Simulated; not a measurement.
```yaml
atoms:
  - { symbol: Al, position_ang: [-0.0863, 0.8265, -0.3180] }
  - { symbol: H, position_ang: [-0.2037, -0.3773, 1.7019] }
  - { symbol: C, position_ang: [1.6460, 0.1386, -0.8761] }
  - { symbol: H, position_ang: [1.6792, -0.9685, -0.8185] }
  - { symbol: H, position_ang: [1.8389, 0.4232, -1.9323] }
  - { symbol: H, position_ang: [2.4725, 0.5551, -0.2654] }
  - { symbol: Cl, position_ang: [-1.8701, -0.2649, -0.7078] }
  - { symbol: Br, position_ang: [-0.3319, 2.9642, 0.4300] }
  - { symbol: H, position_ang: [0.2449, 0.2072, 1.9400] }
```

The calculation used RKS PBE/def2-SVP.

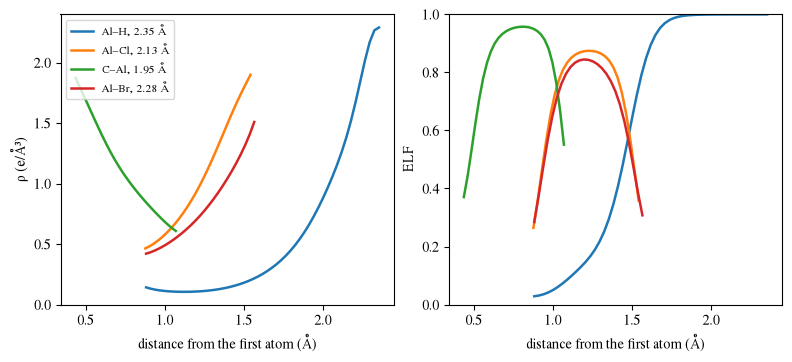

CH₃AlBrCl···H₂. Electron density and electron localisation function along straight lines between neighbouring atoms. The curves leave out the atomic cores.

### What can be read from the curves?

Al1···H2 (2.35 Å): the density falls to about 0.11 e/Å³ on the way; the ELF climbs to about 1 towards the hydrogen.
Al–Cl (2.13 Å): ρ at the midpoint is about 0.67 e/Å³; the ELF peaks at about 0.85 in the valence shell of Cl, 0.9 Å from its nucleus, and is about 0.80 at the midpoint.
C–Al (1.95 Å): the density is about 0.72 e/Å³ at the midpoint; the ELF peaks at about 0.95 between the atoms (a polar covalent bond).
Al–Br (2.28 Å): ρ at the midpoint is about 0.62 e/Å³; the ELF peaks at about 0.85 in the valence shell of Br, 1.1 Å from its nucleus, and is about 0.85 at the midpoint.

Time and hardware: the PBE/def2-SVP relaxation behind this (9 atoms in its input) took 47 s of wall time on 2 threads of Arm Neoverse V2, with a peak memory of 0.16 GiB. Command: `dft run input.yaml --threads 2 --pin off --max-ram 3072MiB --backend cpu --events-out ev --progress --plain --runs-dir out`. The host was shared with other jobs. The program was a development build.
